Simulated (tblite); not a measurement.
## Geometry relaxation of C$_{2}$H$_{15}$PSi$_{4}$ (part 1 of 3)

- system: C$_{2}$H$_{15}$PSi$_{4}$
- method: GFN2-xTB geometry optimisation, gas phase (tblite 0.8.0)

It belongs to a series of runs on one base structure; here: constitutional isomer.

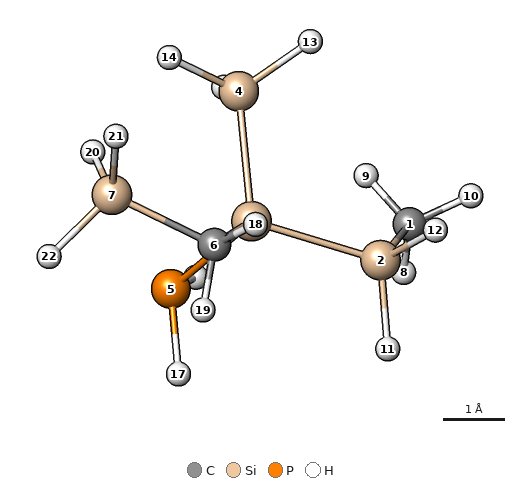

**Figure 1.** The structure as given in the input (ball-and-stick view, seen at a tilt; atoms are numbered from 1 in the order of the input). Bond lengths as drawn: C–H 1.09 to 1.12 Å, C–Si 1.87 to 1.88 Å, H–P 1.45 to 1.46 Å, H–Si 1.45 to 1.49 Å, P–Si 2.22 Å and Si–Si 2.21 to 2.24 Å.

## The input
```
{"job": {"kind": "relax", "xc": "GFN2-xTB", "basis": "xTB"}, "charge": 0, "multiplicity": 1}
C     -3.067000    -0.704800    -0.053300
Si    -1.866200     0.227500    -1.155100
Si     0.140600     0.021700    -0.174200
Si    -0.017900     0.550300     1.970400
P      0.820600    -2.084600    -0.260200
C      1.454500     1.011200    -1.060800
Si     2.972400     0.891600     0.046000
H     -3.254900    -1.728900    -0.423400
H     -2.600200    -0.824800     0.953600
H     -4.006200    -0.124900     0.099500
H     -1.890700    -0.437000    -2.465700
H     -2.273600     1.606900    -1.363900
H     -0.997600     1.609400     2.265500
H      1.286000     0.988800     2.457900
H     -0.420400    -0.681100     2.684500
H     -0.151800    -2.956900     0.363200
H      0.959100    -2.391200    -1.685100
H      1.157600     2.043200    -1.258000
H      1.713000     0.483400    -1.984700
H      2.670700     0.089300     1.263800
H      3.326600     2.261300     0.429100
H      4.034900     0.169000    -0.650000
```

The first line tells a small driver script what to run in tblite; the rest is the geometry in Å.

Hardware: 1 CPU thread, shared host.

Launched with:
```bash
OMP_NUM_THREADS=1 python <driver script> task.json out
```

## What the program printed
```
step      E/eV     max force
  0    -578.90902    1.893
  1    -579.14702    1.433
  2    -579.47354    1.049
  3    -579.62846    0.894
  4    -579.76967    0.864
  5    -579.82770    0.524
  6    -579.87695    0.402
  7    -579.89893    0.365
  8    -579.92981    0.519
  9    -579.96370    0.402
 10    -579.99369    0.400
 11    -580.01733    0.328
 12    -580.03639    0.282
 13    -580.05134    0.273
 14    -580.06393    0.246
 15    -580.07356    0.202
 16    -580.08101    0.177
 17    -580.08748    0.188
 18    -580.09334    0.176
 19    -580.09923    0.214
 20    -580.10555    0.249
 21    -580.11140    0.187
 22    -580.11583    0.170
 23    -580.11919    0.153
 24    -580.12226    0.157
 25    -580.12531    0.136
 26    -580.12814    0.123
 27    -580.13064    0.129
 28    -580.13320    0.126
 29    -580.13627    0.121
 30    -580.13954    0.114
 31    -580.14210    0.120
 32    -580.14377    0.117
 33    -580.14496    0.092
 34    -580.14594    0.061
 35    -580.14682    0.075
 36    -580.14760    0.101
 37    -580.14844    0.103
 38    -580.14943    0.076
 39    -580.15046    0.100
 40    -580.15141    0.095
 41    -580.15233    0.082
 42    -580.15339    0.089
 43    -580.15461    0.084
 44    -580.15589    0.094
 45    -580.15721    0.086
 46    -580.15868    0.088
 47    -580.16044    0.093
 48    -580.16226    0.095
 49    -580.16369    0.072
 50    -580.16481    0.073
 51    -580.16603    0.097
 52    -580.16766    0.118
 53    -580.16973    0.112
 54    -580.17192    0.106
 55    -580.17387    0.084
 56    -580.17518    0.190
 57    -580.17720    0.104
 58    -580.17924    0.080
 59    -580.18131    0.062
 60    -580.18241    0.069
 61    -580.18359    0.082
 62    -580.18503    0.091
 63    -580.18571    0.103
 64    -580.18804    0.083
 65    -580.18967    0.102
 66    -580.19141    0.073
 67    -580.19204    0.065
 68    -580.19309    0.064
 69    -580.19406    0.082
 70    -580.19510    0.067
 71    -580.19598    0.053
 72    -580.19681    0.057
 73    -580.19749    0.049
 74    -580.19803    0.045
 75    -580.19852    0.051
 76    -580.19907    0.058
 77    -580.19968    0.060
 78    -580.20031    0.076
 79    -580.20093    0.045
 80    -580.20151    0.060
 81    -580.20206    0.048
 82    -580.20255    0.041
 83    -580.20297    0.045
 84    -580.20348    0.046
 85    -580.20410    0.057
 86    -580.20460    0.048
 87    -580.20497    0.046
 88    -580.20525    0.039
 89    -580.20558    0.043
 90    -580.20598    0.037
 91    -580.20631    0.036
 92    -580.20660    0.034
 93    -580.20686    0.034
 94    -580.20719    0.041
 95    -580.20760    0.041
 96    -580.20801    0.046
 97    -580.20831    0.047
 98    -580.20860    0.038
 99    -580.20889    0.037
100    -580.20934    0.040
101    -580.20997    0.041
102    -580.21057    0.032
103    -580.21093    0.034
104    -580.21118    0.034
105    -580.21139    0.033
106    -580.21170    0.044
107    -580.21224    0.057
108    -580.21315    0.104
109    -580.21412    0.100
110    -580.21563    0.077
111    -580.21658    0.058
112    -580.21716    0.048
113    -580.21778    0.059
114    -580.21874    0.082
115    -580.21980    0.069
116    -580.22094    0.071
117    -580.22202    0.072
118    -580.22288    0.071
119    -580.22298    0.079
120    -580.22374    0.045
121    -580.22400    0.035
122    -580.22450    0.047
123    -580.22483    0.042
124    -580.22547    0.047
125    -580.22597    0.050
126    -580.22640    0.043
127    -580.22671    0.039
128    -580.22699    0.030
129    -580.22722    0.034
130    -580.22741    0.030
131    -580.22757    0.031
132    -580.22772    0.040
133    -580.22788    0.046
134    -580.22807    0.044
135    -580.22828    0.035
136    -580.22850    0.034
137    -580.22873    0.043
138    -580.22894    0.048
139    -580.22915    0.042
140    -580.22937    0.033
141    -580.22961    0.035
142    -580.22993    0.052
143    -580.23029    0.061
144    -580.23075    0.056
145    -580.23113    0.042
146    -580.23143    0.047
147    -580.23171    0.053
148    -580.23207    0.054
149    -580.23246    0.044
150    -580.23276    0.031
151    -580.23293    0.024
152    -580.23305    0.026
153    -580.23314    0.027
154    -580.23322    0.018
155    -580.23328    0.015
156    -580.23334    0.015
157    -580.23341    0.024
158    -580.23350    0.032
159    -580.23361    0.029
160    -580.23372    0.025
161    -580.23379    0.020
162    -580.23385    0.018
163    -580.23393    0.021
164    -580.23400    0.018
165    -580.23407    0.022
166    -580.23414    0.020
167    -580.23422    0.021
168    -580.23431    0.024
169    -580.23441    0.023
170    -580.23450    0.023
171    -580.23458    0.018
172    -580.23466    0.017
173    -580.23475    0.022
174    -580.23484    0.023
175    -580.23490    0.018
176    -580.23495    0.011
177    -580.23499    0.012
178    -580.23503    0.014
179    -580.23508    0.017
180    -580.23513    0.017
181    -580.23518    0.021
182    -580.23523    0.023
183    -580.23529    0.014
184    -580.23533    0.014
185    -580.23537    0.014
186    -580.23541    0.023
187    -580.23547    0.025
188    -580.23555    0.020
189    -580.23561    0.016
190    -580.23565    0.015
191    -580.23569    0.017
192    -580.23574    0.016
193    -580.23582    0.022
194    -580.23594    0.029
195    -580.23610    0.033
196    -580.23627    0.035
197    -580.23644    0.031
198    -580.23660    0.036
199    -580.23679    0.034
200    -580.23700    0.038
201    -580.23721    0.039
202    -580.23739    0.026
203    -580.23746    0.034
204    -580.23765    0.025
205    -580.23780    0.025
206    -580.23802    0.030
207    -580.23813    0.023
208    -580.23820    0.021
209    -580.23828    0.019
210    -580.23837    0.023
211    -580.23847    0.022
212    -580.23857    0.024
213    -580.23863    0.024
214    -580.23868    0.020
215    -580.23874    0.016
216    -580.23880    0.015
217    -580.23884    0.014
218    -580.23888    0.013
219    -580.23891    0.016
220    -580.23896    0.017
221    -580.23901    0.016
222    -580.23906    0.019
223    -580.23911    0.020
224    -580.23916    0.016
225    -580.23921    0.017
226    -580.23927    0.019
227    -580.23936    0.022
228    -580.23947    0.023
229    -580.23960    0.024
230    -580.23977    0.026
231    -580.23995    0.051
232    -580.24007    0.048
233    -580.24041    0.031
234    -580.24068    0.032
235    -580.24092    0.035
236    -580.24105    0.029
237    -580.24124    0.035
238    -580.24143    0.033
239    -580.24155    0.023
240    -580.24163    0.017
241    -580.24169    0.021
242    -580.24175    0.020
243    -580.24180    0.019
244    -580.24187    0.022
245    -580.24194    0.018
246    -580.24201    0.015
247    -580.24206    0.012
248    -580.24211    0.016
249    -580.24216    0.019
250    -580.24221    0.016
251    -580.24225    0.012
252    -580.24229    0.012
253    -580.24231    0.013
254    -580.24234    0.014
255    -580.24239    0.017
256    -580.24245    0.013
257    -580.24249    0.012
258    -580.24253    0.015
259    -580.24257    0.016
260    -580.24260    0.013
261    -580.24264    0.015
262    -580.24269    0.016
263    -580.24275    0.021
264    -580.24280    0.021
265    -580.24285    0.017
266    -580.24291    0.022
267    -580.24298    0.022
268    -580.24303    0.026
269    -580.24306    0.015
270    -580.24309    0.011
271    -580.24312    0.011
272    -580.24314    0.014
273    -580.24318    0.017
274    -580.24321    0.017
275    -580.24324    0.013
276    -580.24327    0.012
277    -580.24329    0.011
278    -580.24330    0.012
279    -580.24332    0.012
280    -580.24334    0.009
```

## Trajectory as extended XYZ (Å, eV, eV/Å), 22 of the 281 frames kept, from step=0 to step=280
```
22
Properties=species:S:1:pos:R:3:forces:R:3 step=0 energy=-578.90902
C    -3.0670   -0.7048   -0.0533   -0.4330  -0.1680   1.0410
Si   -1.8662    0.2275   -1.1551   -0.6450   0.0010  -1.1070
Si    0.1406    0.0217   -0.1742   -0.5570  -0.5230  -1.0470
Si   -0.0179    0.5503    1.9704   -0.2570   0.2020   1.8650
P     0.8206   -2.0846   -0.2602    1.3720  -0.9870   0.1170
C     1.4545    1.0112   -1.0608    0.6550  -0.1220  -0.2970
Si    2.9724    0.8916    0.0460    0.7300  -0.0670   0.3550
H    -3.2549   -1.7289   -0.4234   -0.2210   0.7270   0.1900
H    -2.6002   -0.8248    0.9536   -0.4640   0.0720  -0.6080
H    -4.0062   -0.1249    0.0995    0.5860  -0.8190  -0.2050
H    -1.8907   -0.4370   -2.4657   -0.1230   0.0930  -0.1270
H    -2.2736    1.6069   -1.3639   -0.2040   0.2250  -0.0590
H    -0.9976    1.6094    2.2655    0.0860  -0.1660   0.0070
H     1.2860    0.9888    2.4579   -0.2870   0.1540   0.4290
H    -0.4204   -0.6811    2.6845    0.0360   0.2970   0.1070
H    -0.1518   -2.9569    0.3632    0.2240   0.7170  -1.2220
H     0.9591   -2.3912   -1.6851   -0.9500   0.0100   1.2200
H     1.1576    2.0432   -1.2580    0.0360  -0.3250  -0.1520
H     1.7130    0.4834   -1.9847   -0.2480   0.4500  -0.0760
H     2.6707    0.0893    1.2638    0.4880   0.1770  -0.4380
H     3.3266    2.2613    0.4291    0.1040  -0.0700   0.0340
H     4.0349    0.1690   -0.6500    0.0740   0.1210  -0.0250
22
Properties=species:S:1:pos:R:3:forces:R:3 step=13 energy=-580.05134
C    -3.1329   -0.7046   -0.0734   -0.0930  -0.1440   0.2130
Si   -1.9459    0.1566   -1.2741    0.0960   0.0110  -0.0410
Si    0.1364   -0.0615   -0.1987    0.0450  -0.0940   0.1330
Si   -0.0388    0.5246    2.0836   -0.0180   0.0080  -0.0350
P     1.0358   -2.1537   -0.2091   -0.1630   0.0160  -0.0940
C     1.5439    0.9316   -1.0482   -0.1150  -0.0100   0.0490
Si    3.1428    0.8952   -0.0133    0.0160  -0.0260   0.0050
H    -3.3495   -1.7167   -0.3982   -0.0610  -0.0450  -0.0210
H    -2.6650   -0.7793    0.9053   -0.0200  -0.0330   0.0820
H    -4.0804   -0.1978    0.0805    0.0190   0.0360  -0.1850
H    -2.0992   -0.3866   -2.6254   -0.0240  -0.1430  -0.1060
H    -2.3585    1.5471   -1.4216   -0.0250   0.2590   0.0250
H    -1.0459    1.5605    2.3044   -0.1480   0.0480  -0.0760
H     1.1454    1.0645    2.7394    0.1270   0.0210   0.0250
H    -0.4553   -0.6132    2.9011   -0.0470  -0.1060   0.0370
H    -0.1504   -2.7616    0.1534   -0.0140  -0.0540   0.0610
H     0.7742   -2.3918   -1.5495    0.0410   0.0210   0.0290
H     1.1766    1.9479   -1.1805    0.1460   0.0650  -0.0620
H     1.7265    0.5286   -2.0474   -0.0110   0.0580   0.1050
H     2.9379    0.1073    1.2018    0.0560  -0.0860   0.0520
H     3.4582    2.2519    0.4160    0.0850   0.1510  -0.0520
H     4.2338    0.2703   -0.7471    0.1080   0.0440  -0.1440
22
Properties=species:S:1:pos:R:3:forces:R:3 step=27 energy=-580.13064
C    -3.1745   -0.7305   -0.0843    0.0340   0.0450  -0.0590
Si   -1.9400    0.1316   -1.2533   -0.0210   0.0540  -0.0410
Si    0.1399   -0.0531   -0.1502    0.0040   0.0250   0.1270
Si   -0.0757    0.5166    2.1269    0.0060   0.0090  -0.0390
P     0.9784   -2.1609   -0.2016    0.0310  -0.0860   0.0140
C     1.5724    0.9386   -0.9709    0.0030  -0.0340   0.0100
Si    3.2424    0.9126   -0.0397   -0.0010   0.0060  -0.0440
H    -3.3852   -1.7454   -0.4110    0.0030   0.0240   0.0590
H    -2.7750   -0.7761    0.9266   -0.0980  -0.0250  -0.0020
H    -4.1168   -0.1938   -0.0484   -0.0220  -0.0540   0.0250
H    -2.1447   -0.4413   -2.5952    0.0730  -0.0160  -0.0010
H    -2.3328    1.5438   -1.3949    0.0230  -0.0050   0.0160
H    -1.1360    1.5252    2.2402    0.0060  -0.0030   0.0300
H     1.1068    1.0789    2.7833   -0.0230   0.0080  -0.0190
H    -0.4952   -0.6188    2.9554   -0.0120  -0.0040  -0.0100
H    -0.2019   -2.7863    0.1492   -0.0340   0.0330   0.0590
H     0.7182   -2.3680   -1.5406    0.0210   0.0140  -0.0780
H     1.2631    1.9730   -1.1237   -0.0380  -0.0570  -0.0130
H     1.7228    0.5119   -1.9635    0.0290   0.0670  -0.0370
H     3.1423    0.0726    1.1568    0.0440   0.0190  -0.0100
H     3.5709    2.2912    0.3377   -0.0050  -0.0200   0.0340
H     4.3104    0.3976   -0.8998   -0.0230   0.0010  -0.0200
22
Properties=species:S:1:pos:R:3:forces:R:3 step=40 energy=-580.15141
C    -3.2101   -0.7290   -0.1019    0.0010   0.0210  -0.0070
Si   -1.9224    0.1315   -1.2137    0.0920  -0.0220  -0.0090
Si    0.1595   -0.0751   -0.1065    0.0260  -0.0070  -0.0520
Si   -0.0920    0.5173    2.1460    0.0050  -0.0090   0.0310
P     0.9601   -2.2004   -0.1962   -0.0120   0.0010  -0.0020
C     1.5778    0.9235   -0.9504    0.0000   0.0000   0.0410
Si    3.2815    0.9239   -0.0794    0.0000   0.0050   0.0070
H    -3.3767   -1.7587   -0.4065    0.0110   0.0190  -0.0060
H    -2.8903   -0.7459    0.9374   -0.0130   0.0300  -0.0050
H    -4.1668   -0.2184   -0.1405   -0.0270  -0.0310  -0.0080
H    -2.0332   -0.4602   -2.5562   -0.0020  -0.0010  -0.0340
H    -2.2893    1.5463   -1.3758   -0.0180   0.0010   0.0090
H    -1.1687    1.5093    2.2554    0.0140   0.0090   0.0030
H     1.0790    1.1051    2.7948    0.0090  -0.0010   0.0210
H    -0.5206   -0.6194    2.9677    0.0230   0.0010   0.0190
H    -0.2478   -2.7678    0.1631   -0.0030  -0.0220   0.0150
H     0.6853   -2.3673   -1.5425    0.0040   0.0000   0.0200
H     1.2372    1.9528   -1.0682    0.0150  -0.0180  -0.0340
H     1.7214    0.5308   -1.9599   -0.0640   0.0380   0.0410
H     3.2902    0.0663    1.1088   -0.0280  -0.0140  -0.0330
H     3.6043    2.2929    0.3368   -0.0270  -0.0030  -0.0090
H     4.3111    0.4616   -1.0130   -0.0040   0.0000  -0.0080
```

The GFN2-xTB geometry optimisation behind this (22 atoms in its input) took 7.4 s (wall time) on one thread of Intel Xeon at 2.7 GHz, with a peak memory of 0.18 GiB. The machine was shared with other jobs.
